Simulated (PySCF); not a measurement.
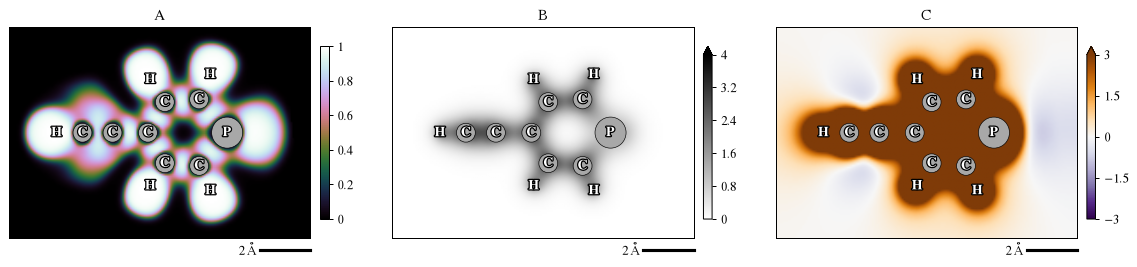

C$_{7}$H$_{5}$P: 3 fields on the molecular plane, with unlabelled colour scales. Grey discs cover the atomic cores.

Geometry: GFN2-xTB.

Level of theory: PBE0/pcSseg-1, SCF density, gas phase, non-relativistic (PySCF 2.14.0).

Match the panels to the quantities (electron density, electron localisation function and electrostatic potential).

Answer. Panel A: electron localisation function. Panel B: electron density. Panel C: electrostatic potential (strongly positive close to the atoms, with negative regions outside electron-rich atoms). From the grid: C–C (1.20 Å): ρ is about 2.7 e/Å³ halfway; the ELF peaks at about 0.85 between the atoms: a short, multiple covalent bond. C–P (1.74 Å): ρ at the midpoint is about 1.3 e/Å³; the ELF peaks at about 0.95 between the atoms (a covalent bond).

Run time: the PBE0/pcSseg-1 NMR shielding run behind this (13 atoms in its input) took 31 s of wall time on one thread of Arm Neoverse V1, with a peak memory of 0.93 GiB. The host was shared with other jobs, which can slow a run.
